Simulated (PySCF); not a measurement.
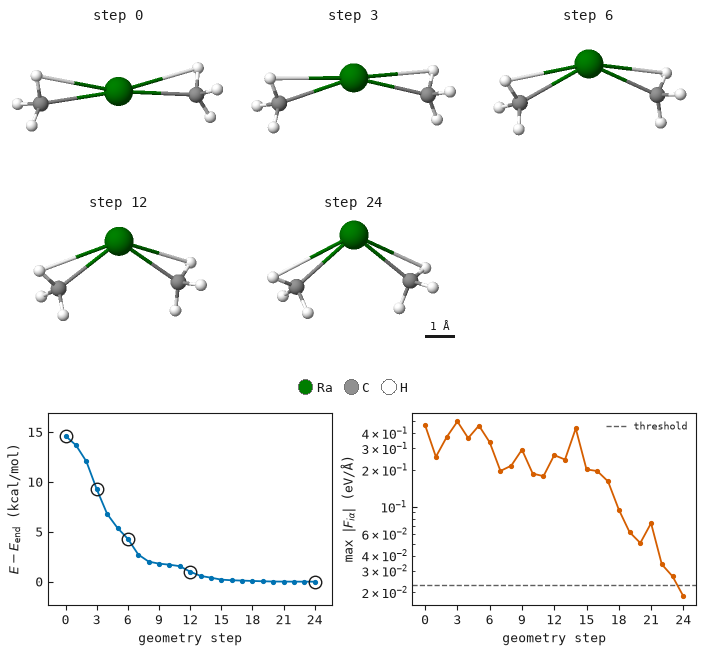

Frames of a relaxation of C₂H₆Ra, marked on the history of the run. Style: ball-and-stick. Shown from a free direction.

The start is a saddle point found before, displaced along its imaginary mode.

All numbers below come from RKS B3LYP, Ra CRENBL with ECP78, C def2-SVP, H def2-SVP; non-relativistic Hamiltonian with scalar-relativistic core potentials; density fitting (PySCF 2.14.0). 

Describe the path.

The largest move after the best rigid fit is that of an H atom, 1.73 Å. By element the largest moves are H 1.73 Å, Ra 1.56 Å, C 0.80 Å. Among the contacts that change: C–Ra 2.954 → 2.775 Å, H–Ra 3.324 → 3.417 Å, C–H 1.137 → 1.110 Å, C–H 1.116 → 1.110 Å. Among the angles between lasting bonds that change: C–Ra–C 169.1° → 101.8°, Ra–C–H 98.8° → 116.4°, Ra–C–H 129.8° → 112.5°. Over 24 geometry steps the energy falls by 14.6 kcal/mol. Largest force component: 0.46 eV/Å at the start, 0.019 eV/Å at the end. From step 0 to 3: the Ra atom moves most (0.49 Å), energy −5.34 kcal/mol. From step 3 to 6: the Ra atom moves most (0.50 Å), energy −4.98 kcal/mol. From step 6 to 12: an H atom moves most (0.57 Å), energy −3.29 kcal/mol. From step 12 to 24: an H atom moves most (0.44 Å), energy −1.00 kcal/mol.

Timing: the PySCF run behind this (9 atoms in its input) took 69 s of wall time on 2 threads of Arm Neoverse V2. The host was shared with other jobs.
